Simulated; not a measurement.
Consider CH$_{3}$F$_{3}$O$_{2}$W (SMILES C[O][W](=[O])([F])([F])[F]).

Input

```
crystal:
  periodic: [false, false, false]
  atoms:
    - {symbol: C, position_ang: [-0.359995, -1.068749, -0.691786]}
    - {symbol: F, position_ang: [2.486238, 1.233562, 0.159497]}
    - {symbol: F, position_ang: [1.023641, 2.999797, 1.209056]}
    - {symbol: F, position_ang: [-1.034483, 1.894089, 0.380063]}
    - {symbol: O, position_ang: [0.319475, 0.138846, -0.850809]}
    - {symbol: O, position_ang: [0.845113, 2.758734, -1.579120]}
    - {symbol: W, position_ang: [0.747478, 1.808179, -0.199120]}
    - {symbol: H, position_ang: [0.242619, -1.770521, -0.093401]}
    - {symbol: H, position_ang: [-1.321176, -0.887796, -0.181757]}
    - {symbol: H, position_ang: [-0.551041, -1.508976, -1.681596]}
basis:
  gaussian: {orbitals: def2-SVPD}
hamiltonian: {xc: pbe0}
output: {forces: true, orbitals: {seedname: orbitals}}
```

Run with:

```sh
dft run input.yaml --threads 2 --pin off --max-ram 6090MiB --events-out events.jsonl --progress --plain --runs-dir runs
```

Geometry: PBE0-D4/def2-SVP; core potentials replace the inner electrons of W.

These are results of isolated molecule in a Gaussian basis; Kohn-Sham density functional theory, functional PBE0, not measurements.

Question: What can the converged electron density and electron localisation function tell about the bonding?

Answer: W–O (1.68 Å): ρ is about 2 e/Å³ halfway; the ELF peaks at about 0.75 in the valence shell of O, 0.5 Å from its nucleus, and drops to about 0.40 between the two atoms.
W–F (1.87 Å): the density is about 1.1 e/Å³ at the midpoint; the ELF peaks at about 0.85 in the valence shell of F, 0.5 Å from its nucleus, and drops to about 0.20 between the two atoms.
W–O (1.84 Å): the density is about 1.2 e/Å³ at the midpoint; the ELF peaks at about 0.80 in the valence shell of O, 0.6 Å from its nucleus, and drops to about 0.25 between the two atoms.

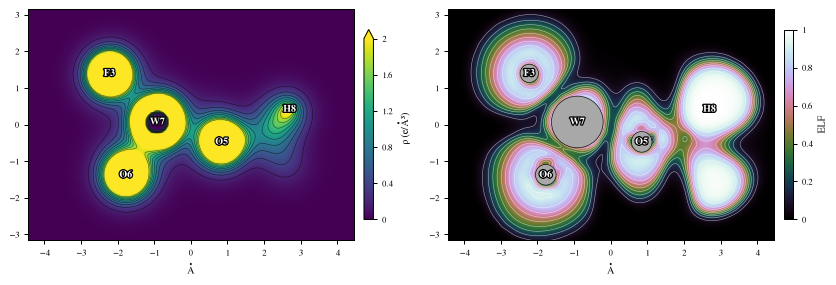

Computed electron density and electron localisation function on the plane of atoms F3, W7 and O6, in this order. Grey discs cover the atomic cores in the ELF map. 

The run behind this (10 atoms in its input) took 14 s on 2 threads of Arm Neoverse V1. The host was shared with other jobs. The program was a development build.
